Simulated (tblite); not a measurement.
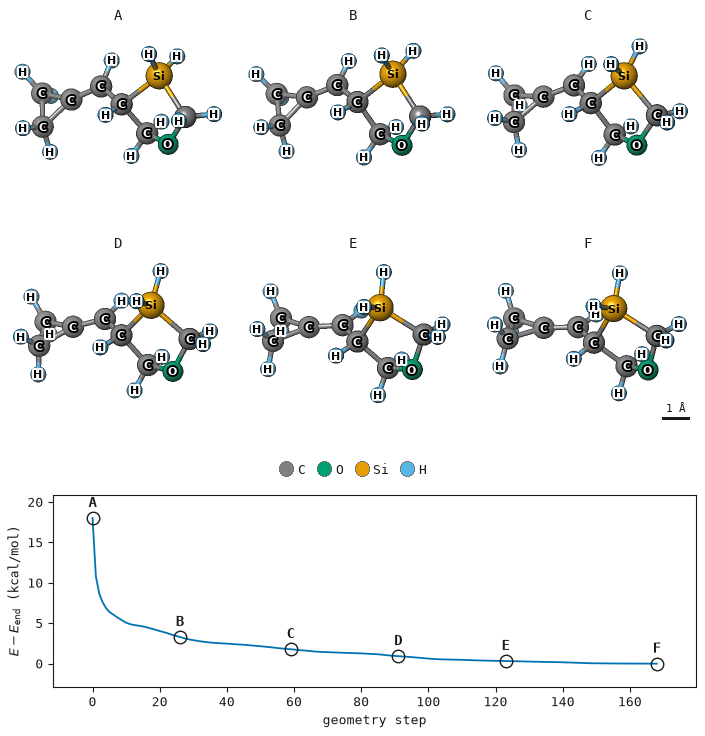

Frames of a relaxation of C₇H₁₂OSi, marked on the history of the run. The picture is a ball-and-stick view, seen at a tilt.

Method: tblite 0.8.0, GFN2-xTB geometry optimisation, gas phase. 

Q: What happens along the run?

A: Over 168 geometry steps the energy falls by 18.0 kcal/mol. The atom that moves furthest after the best rigid fit is an H atom (1.39 Å). By element the largest moves are H 1.39 Å, C 0.73 Å, Si 0.68 Å, O 0.39 Å. Among the contacts that change: C–O 1.351 → 1.405 Å, C–O 1.367 → 1.421 Å, C–H 1.129 → 1.081 Å, C–Si 1.885 → 1.918 Å. Bond angles that change, for instance: Si–C–H 103.5° → 115.4°, C–C–Si 93.1° → 101.6°, O–C–H 117.7° → 109.6°. Among other motions, torsion angles change about C–C by about 55°, C–Si by about 35°, C–O by about 30°. The run took 2.7 s on 1 thread of Arm Neoverse N1 (shared host). From step 0 to 26: an H atom moves most (0.41 Å), energy −14.7 kcal/mol. From step 26 to 59: H atoms move most (0.45 Å), energy −1.50 kcal/mol. From step 59 to 91: an H atom moves most (0.45 Å), energy −0.86 kcal/mol. From step 91 to 123: an H atom moves most (0.46 Å), energy −0.60 kcal/mol. From step 123 to 168: an H atom moves most (0.34 Å), energy −0.33 kcal/mol.
